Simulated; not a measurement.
# ZnO: single-point calculation

System: ZnO (2 atoms in the cell).
Method: DFT, PBE, dispersion d4, plane waves, PAW, no spin polarisation.

The structure was made by a generator, so it may or may not be a known phase. Figures and captions count atoms from 1; the log counts them from 0 in places.

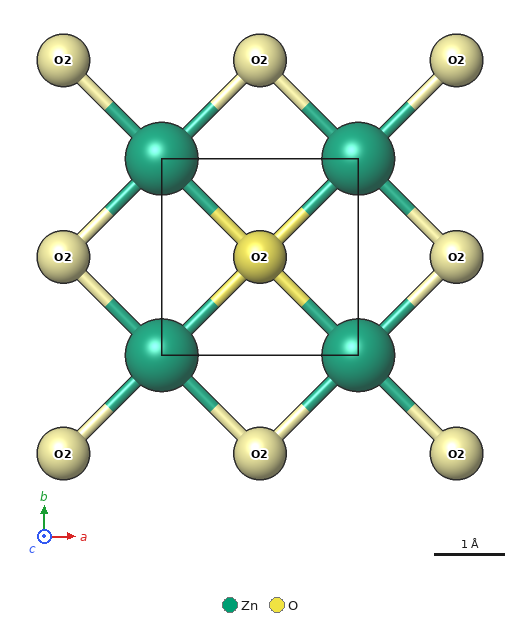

Figure 1. The structure as given in the input (ball-and-stick view of the cell of the calculation, along the c axis; neighbours outside the cell are drawn fainter; atoms are numbered from 1 in the order of the input). Near neighbours in the crystal (not all of them lie inside the picture): Zn has 4 O at 2.01 Å; O has 4 Zn at 2.01 Å.

**Key numbers**

- outcome: converged
- space group (tolerance 0.01 Å): P4/mmm (123)
- electrons treated: 18
- free energy: −3886.3694 eV
- Fermi energy: 3.535 eV
- gap on the k-point mesh: 0.22 eV
- pressure: −1.20 GPa
- largest force (length of the vector): under 0.001 eV/Å
- hardware: 1 thread of Arm Neoverse V2, 24 GiB of memory available, shared host
- wall time: 10 s
- peak memory: 0.49 GiB

**Notes**

Settings chosen away from the usual ones: hamiltonian.dispersion set to d4.

**The input**
```yaml
crystal:
  lattice:
    - [2.8484938204, 0.0, 0.0]
    - [0.0, 2.8484938204, 0.0]
    - [0.0, 0.0, 4.7514058318]
  atoms:
    - { symbol: Zn, position: [0.0, 0.0, 0.5] }
    - { symbol: O, position: [0.5, 0.5, 0.5] }
basis:
  ecutwfc: 420
kpoints:
  mp_grid: { grid: [20, 20, 14] }
hamiltonian:
  xc: pbe
  dispersion: d4
scf:
  occupations: { method: gaussian, width: 0.1 }
output:
  forces: true
  eigenvalues: true
  stress: true
```

Command:
```bash
dft run input.yaml --threads 1 --pin off --max-ram 2048MiB --backend cpu --events-out ev --progress --plain --runs-dir out
```

**Log**
```
Engine: dft, aarch64-unknown-linux-gnu
Pseudopotentials: kind: paw
Pseudopotential: Zn, paw, valence charge 12, recommended cutoff 420 eV (normal), Zn.paw
Pseudopotential: O, paw, valence charge 6, recommended cutoff 420 eV (normal), O.paw
Functional definition: PBE
  parameter kappa = 0.804
  parameter beta = 0.06672455060314922
  exchange = pbe_x(kappa = kappa, mu = beta*pi^2/3)
  correlation = pbe_c(beta = beta)
Crystal: 2 atoms, lattice volume = 38.553 Å³
Basis set: ecut = 420 eV, 755 PW (Γ), exchange–correlation on 40×40×64 points (8 copies of the dense FFT grid, shifted against one another)
Bands: 13, of which v1, the nominal top of the filled ones, is band 9 counted from 1 (8 counted from 0)
Symmetry: 16 space group operations
Space group: P4/mmm (ITA 123), of the structure as read, at distance tolerance 3.4e-5 Å
k-points: 528 of 5600
Non-local potential: Zn, projectors of the file, l = 0: 2, l = 1: 2, l = 2: 3, l = 3: 1
Non-local potential: O, projectors of the file, l = 0: 2, l = 1: 2, l = 2: 1
PAW form: soft (Blöchl's): semilocal exchange-correlation on the pseudo side does not see the compensation charge
PAW one-centre angular grid: Zn, 590 points (default); XC on 64 Gauss nodes
PAW one-centre angular grid: O, 110 points (default); XC on 64 Gauss nodes
Initial density: superposition of atomic densities (neutral atoms: chi_scale 0, normalization atom), corrected by the library's trained network
Initial wavefunctions: pseudopotential atomic-orbital guess
Functional: x = pbe(κ = 0.804, μ = 0.2195149727645171), c = pbe(β = 0.06672455060314922)
SCF iter   1: F=—  HF=-3886.368696 eV  |F-HF|=—  |Δ(HF+E_count)|=         —  Δρ=2.02e-3  dr2=6.05e-4  ethr=1.77e-3  ⟨swp⟩=5.3  Hψ=36526  notcnv=0
preconditioner: auto → none  [insulator: Δε(μ)=0.227 eV  Ē_g=13.763 eV  σ=0.100 eV  W_gap=0.80  n_scr=6 (ndim 8)  ℏωp=25.4 eV  f_vac=0.367  D(μ)=0.01/eV (n_scr^D=0)  ε∞_Penn≈4.4]
SCF iter   2: F=—  HF=-3886.369332 eV  |F-HF|=—  |Δ(HF+E_count)|=   6.36e-4  Δρ=5.80e-4  dr2=6.43e-5  ethr=3.36e-6  ⟨swp⟩=2.0  Hψ=15651  notcnv=0
SCF iter   3: F=—  HF=-3886.369396 eV  |F-HF|=—  |Δ(HF+E_count)|=   6.35e-5  Δρ=6.07e-4  dr2=7.50e-5  ethr=3.57e-7  ⟨swp⟩=2.0  Hψ=11149  notcnv=0
SCF iter   4: F=—  HF=-3886.369367 eV  |F-HF|=—  |Δ(HF+E_count)|=   2.85e-5  Δρ=1.31e-4  dr2=5.12e-6  ethr=3.57e-7  ⟨swp⟩=2.1  Hψ=10982  notcnv=0
SCF iter   5: F=—  HF=-3886.369366 eV  |F-HF|=—  |Δ(HF+E_count)|=   9.08e-7  Δρ=2.96e-5  dr2=1.54e-7  ethr=2.84e-8  ⟨swp⟩=2.4  Hψ=10416  notcnv=0
SCF iter   6: F=-3886.369367 eV  HF=-3886.369367 eV  |F-HF|=1.99e-8  |Δ(HF+E_count)|=   3.45e-7  Δρ=1.00e-5  dr2=2.51e-8  ethr=5.56e-10  ⟨swp⟩=5.1  Hψ=31309  notcnv=0
SCF 1 converged in 6 iterations: F = -3886.369367 eV  dr2 = 2.51e-8
  greatest PAW one-centre occupation: 0.993 electrons in one spin orbital (limit 2), on the Zn atom at site 0 (counted from 0), in its partial waves of l = 2
SCF converged after 6 iterations
Free energy (F): -3886.369367 eV
Harris-Foulkes:  -3886.369367 eV  (|F-HF|=1.99e-8)
Internal energy: -3886.369329 eV  (E = F + TS)
E sigma→0 (E₀):  -3886.369348 eV
Entropy (-TS):   -0.000037 eV (-0.019 meV/atom)
Fermi energy:    3.535052 eV
--- Per-component energies (eV) ---
  E_band       = -53.207712
  E_kinetic    = 304.681605
  E_local      = -3012.116552  (includes V_loc(G=0)·N_el)
  E_nonlocal   = 667.707921
  E_hartree    = 1285.326273
  E_xc         = -209.247977
  E_vxc        = -143.894793  (∫ρ·V_xc dr)
  E_paw        = -1990.464541  (= ΣΔE_a)
  E_vpaw       = -440.242170  (= ΣTr[D̂ρ^β])
  E_aug_tail   = 0.001994  (compensation charges beyond the density's cutoff)
  E_ewald      = -931.982686
  E_disp       = -0.275366  (pairwise vdW)
  E_smearing   = -0.000037  (= −TS)
  E_closure    = -0.000000  (closes the sum)
  Σ components = -3886.369367   (vs F -3886.369367, Δ=0.00e0)
--- Forces (eV/Å), atoms counted from 1 ---
  atom   1  Zn     0.00000000    -0.00000000     0.00000000
  atom   2  O      0.00000000    -0.00000000    -0.00000000
  max |Σ_I F_I| component: 1.00e-28 eV/Å
--- Stress (GPa, compression-positive) ---
       -1.284141       0.000000       0.000000
        0.000000      -1.284141       0.000000
        0.000000       0.000000      -1.023316
  P = ⅓ Tr σ = -1.1972 GPa (-11.972 kbar)
--- Band table (eV; the first three rows and the last of 528) ---
  k-point 0: bands = ["-15.1922", "-2.7898", "-2.5123", "-2.3190", "-2.3190", "-2.0811", "-0.1232", "0.8025", "0.8025", "3.5953", "10.0136", "10.0566", "17.4289"]
  k-point 1: bands = ["-15.1919", "-2.7898", "-2.5098", "-2.3191", "-2.3191", "-2.0811", "-0.1454", "0.8024", "0.8024", "3.6416", "9.3761", "10.7457", "17.4398"]
  k-point 2: bands = ["-15.1910", "-2.7897", "-2.5027", "-2.3193", "-2.3193", "-2.0811", "-0.2062", "0.8028", "0.8028", "3.7736", "8.7679", "11.5111", "17.4730"]
  k-point 527: bands = ["-14.0672", "-2.5958", "-2.5958", "-2.4185", "-1.8460", "-1.8460", "-1.7707", "-1.3209", "1.5686", "6.9598", "10.9491", "13.5354", "13.5354"]
```

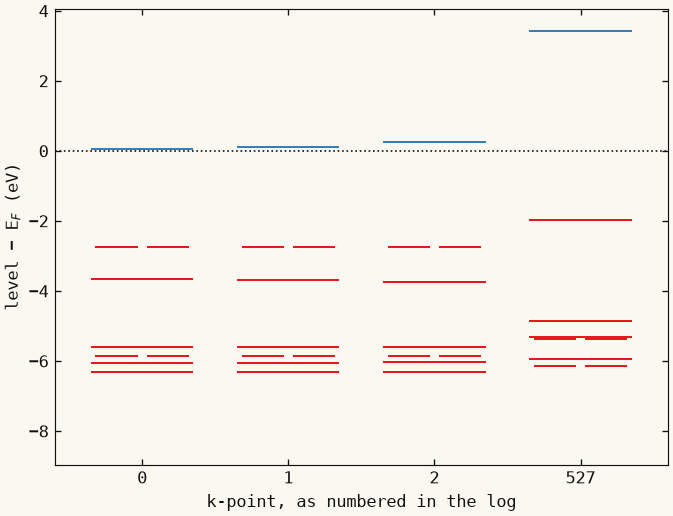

Figure 2. Kohn–Sham levels near the Fermi level (dotted) at the few k-points that the log prints; levels within 0.02 eV of each other stand side by side. Among these points the highest filled and lowest empty levels are 2.03 eV apart; the gap on the full mesh, 0.22 eV, has an edge at a point that isn't printed.
